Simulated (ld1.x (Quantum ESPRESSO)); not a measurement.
**Ho: generating and testing a TM potential**

Do these settings give a usable potential? It is generated, then checked for transferability, scattering, ghosts and hardness.

Method: ld1.x (Quantum ESPRESSO) 7.5, PBE, scalar-relativistic.

15 further runs of the same task are left out: 9 that didn't finish, 6 set aside as unsound or not needed.

## (1) Settings

Typed settings, in words:

```json
{"element": "holmium (Ho, Z = 67)", "type": "norm-conserving Troullier–Martins (Kleinman–Bylander form)", "frozen core": "[Xe]", "valence charge": "13", "reference configuration": "4f11 5d0 6s2 6p0", "partial waves": "6s (bound): rc 2.50 bohr; 6p (bound, empty): rc 3.50 bohr; 4f (bound): rc 1.15 bohr; 5d (bound, empty): rc 3.00 bohr", "local potential": "the d channel", "core correction": "Bessel-smoothed model core, default radius (core density twice the valence density)"}
```

An earlier all-electron run gives the scale for the radii.

All-electron outer shells of the reference configuration (PBE, scalar-relativistic, ld1.x):

```csv
shell,level (eV),outermost node (bohr),outermost maximum (bohr)
5s,-50.38,0.61,1.14
5p,-25.87,0.66,1.29
6s,-3.79,1.55,3.43
4f,-3.14,–,0.53
6p,-1.15,1.90,4.75
5d,-1.04,0.75,2.11
```

## (2) Generation

File Ho.in:

```
 &input
   title='Ho', zed=67., rel=1, dft='PBE', iswitch=3,
   config='[Xe] 4f11 5d0 6s2 6p0',
   nld=4, rlderiv=3.80, eminld=-2.0, emaxld=5.0, deld=0.02
 /
 &inputp
   pseudotype=2, tm=.true., lloc=2,
   nlcc=.true., new_core_ps=.true.,
   file_pseudopw='Ho.UPF', file_wfcaegen='ae.wfc', file_wfcncgen='nc.wfc', file_beta='beta', file_chi='chi'
 /
4
6S  1  0   2.00   0.00  2.50  2.50  0.0
6P  2  1   0.00   0.00  3.50  3.50  0.0
4F  4  3  11.00   0.00  1.15  1.15  0.0
5D  3  2   0.00   0.00  3.00  3.00  0.0
 &test
   configts(1)='4f11 5d0 6s2 6p0'
 /
```

Command:

```bash
ld1.x < Ho.in > Ho.out
```

What the program wrote to Ho.out (without the banner and most projector matrices):

```text
     Program LD1 v.7.5
     --------------------------- All-electron run ----------------------------

     Ho
     scalar relativistic calculation

     atomic number is 67.00
     dft =PBE   lsd =0 sic =0 latt =0  beta=0.20 tr2=1.0E-14
     Exchange-correlation= PBE
                           (   1   4   3   4   0   0   0)
     mesh =1265 r(mesh) =  99.01857 a.u. xmin = -7.00 dx = 0.01250
     1 Ry =  13.60569312 eV, c = 137.03599908

     n l     nl                  e(Ry)          e(Ha)          e(eV)
     1 0     1S 1( 2.00)     -4079.2450     -2039.6225    -55500.9551
     2 0     2S 1( 2.00)      -682.3114      -341.1557     -9283.3201
     2 1     2P 1( 6.00)      -604.4129      -302.2064     -8223.4560
     3 0     3S 1( 2.00)      -152.3901       -76.1951     -2073.3734
     3 1     3P 1( 6.00)      -128.5900       -64.2950     -1749.5567
     4 0     4S 1( 2.00)       -30.0998       -15.0499      -409.5280
     4 1     4P 1( 6.00)       -22.2694       -11.1347      -302.9907
     3 2     3D 1(10.00)       -98.4148       -49.2074     -1339.0017
     5 0     5S 1( 2.00)        -3.7025        -1.8513       -50.3753
     5 1     5P 1( 6.00)        -1.9011        -0.9505       -25.8656
     4 2     4D 1(10.00)       -11.6975        -5.8488      -159.1532
     4 3     4F 1(11.00)        -0.2309        -0.1155        -3.1421
     5 2     5D 1( 0.00)        -0.0766        -0.0383        -1.0416
     6 0     6S 1( 2.00)        -0.2784        -0.1392        -3.7880
     6 1     6P 1( 0.00)        -0.0843        -0.0421        -1.1463

     final scf error:  9.4E-15 reached in  24 iterations

     Etot =  -25232.704068 Ry,  -12616.352034 Ha, -343308.428208 eV

     Ekin =   27292.082600 Ry,   13646.041300 Ha,  371327.700542 eV
     Encl =  -61840.447780 Ry,  -30920.223890 Ha, -841382.155078 eV
     Eh   =    9856.161961 Ry,    4928.080980 Ha,  134099.915006 eV
     Exc  =    -540.500848 Ry,    -270.250424 Ha,   -7353.888677 eV

     normalization and overlap integrals

     s(1S/1S) =  1.000000  <r> =   0.0207  <r2> =    0.0006  r(max) =   0.0132
     s(2S/2S) =  1.000000  <r> =   0.0881  <r2> =    0.0092  r(max) =   0.0749
     s(2P/2P) =  1.000000  <r> =   0.0781  <r2> =    0.0074  r(max) =   0.0605
     s(3S/3S) =  1.000000  <r> =   0.2298  <r2> =    0.0604  r(max) =   0.2113
     s(3P/3P) =  1.000000  <r> =   0.2289  <r2> =    0.0607  r(max) =   0.2086
     s(4S/4S) =  1.000000  <r> =   0.5188  <r2> =    0.3038  r(max) =   0.4821
     s(4P/4P) =  1.000000  <r> =   0.5501  <r2> =    0.3443  r(max) =   0.5068
     s(3D/3D) =  1.000000  <r> =   0.2079  <r2> =    0.0507  r(max) =   0.1687
     s(5S/5S) =  1.000000  <r> =   1.2768  <r2> =    1.8375  r(max) =   1.1420
     s(5P/5P) =  1.000000  <r> =   1.5214  <r2> =    2.6430  r(max) =   1.2941
     s(4D/4D) =  1.000000  <r> =   0.5964  <r2> =    0.4131  r(max) =   0.5261
     s(4F/4F) =  1.000001  <r> =   0.8561  <r2> =    1.0316  r(max) =   0.5261
     s(5D/5D) =  1.000000  <r> =   3.5967  <r2> =   16.9538  r(max) =   2.1071
     s(6S/6S) =  1.000000  <r> =   4.0657  <r2> =   18.8738  r(max) =   3.4308
     s(6P/6P) =  1.000000  <r> =   5.9222  <r2> =   40.6555  r(max) =   4.7484

     ------------------------ End of All-electron run ------------------------

     --------------------- Generating NC pseudopotential ---------------------

      Generating local pot.: lloc=2, matching radius rcloc =   3.0000

      Computing core charge for nlcc:

       r > 0.74 : true rho core
      Core charge pseudized with two Bessel functions
      Integrated core pseudo-charge :  34.78

      Wfc   6S  rcut= 2.510  Using Troullier-Martins method

      Wfc   6P  rcut= 3.474  Using Troullier-Martins method

      Wfc   4F  rcut= 1.156  Using Troullier-Martins method

     ------------------- End of pseudopotential generation -------------------

     [... the all-electron block is printed once more ...]


     Computing logarithmic derivative in   3.81552
     Computing logarithmic derivative in   3.81552
     Computing the partial wave expansion
     R is outside the sphere for l=    0 j= 0.00
     R is outside the sphere for l=    1 j= 0.00
       no projector for channel:   2
     R is outside the sphere for l=    3 j= 0.00

     ---------------------- Testing the pseudopotential ----------------------

     Ho
     scalar relativistic calculation

     atomic number is 67.00   valence charge is 13.00
     dft =PBE   lsd =0 sic =0 latt =0  beta=0.20 tr2=1.0E-14
     mesh =1265 r(mesh) =  99.01857 xmin = -7.00 dx = 0.01250

     n l     nl             e AE (Ry)        e PS (Ry)    De AE-PS (Ry)
     4 3     4F   1(11.00)       -0.23094       -0.23092       -0.00002
     3 2     5D   1( 0.00)       -0.07655       -0.07655       -0.00000
     1 0     6S   1( 2.00)       -0.27842       -0.27841       -0.00000
     2 1     6P   1( 0.00)       -0.08425       -0.08425       -0.00000

     eps = 2.2E-15  iter = 14

     Etot =  -25232.704068 Ry,  -12616.352034 Ha, -343308.428208 eV
     Etotps =  -261.982759 Ry,    -130.991380 Ha,   -3564.457027 eV

     Ekin =     370.243116 Ry,     185.121558 Ha,    5037.414217 eV
     Encl =    -312.149934 Ry,    -156.074967 Ha,   -4247.016208 eV
     Ehrt =     142.728950 Ry,      71.364475 Ha,    1941.926299 eV
     Ecxc =    -157.025280 Ry,     -78.512640 Ha,   -2136.437779 eV
     (Ecc =    -118.347832 Ry,     -59.173916 Ha,   -1610.204286 eV)
     Epseu=    -305.779611 Ry,    -152.889806 Ha,   -4160.343557 eV

     ---------------------- End of pseudopotential test ----------------------
```

Run time: 2 s. Hardware: 1 thread of Neoverse-V2, shared host. This counts the later configuration tests of the new file too.

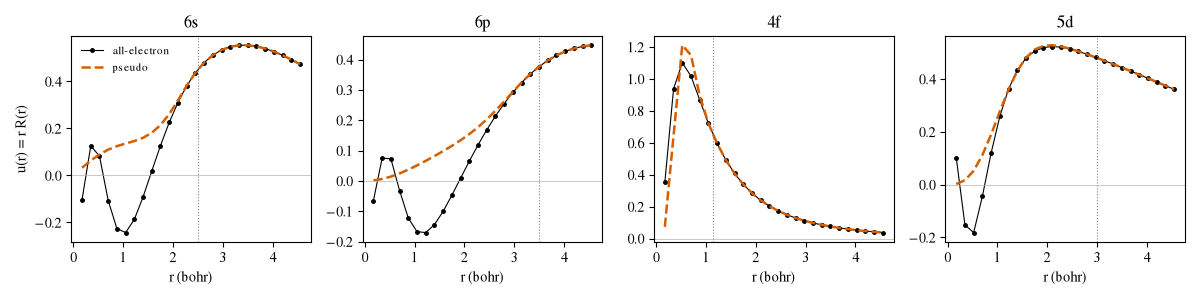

All-electron and pseudo partial waves (6s, 6p, 4f, 5d), with the matching radii dotted. The curves join 26 sampled radii, too few to resolve the innermost nodes.

(Continued in part 2 of 2.)
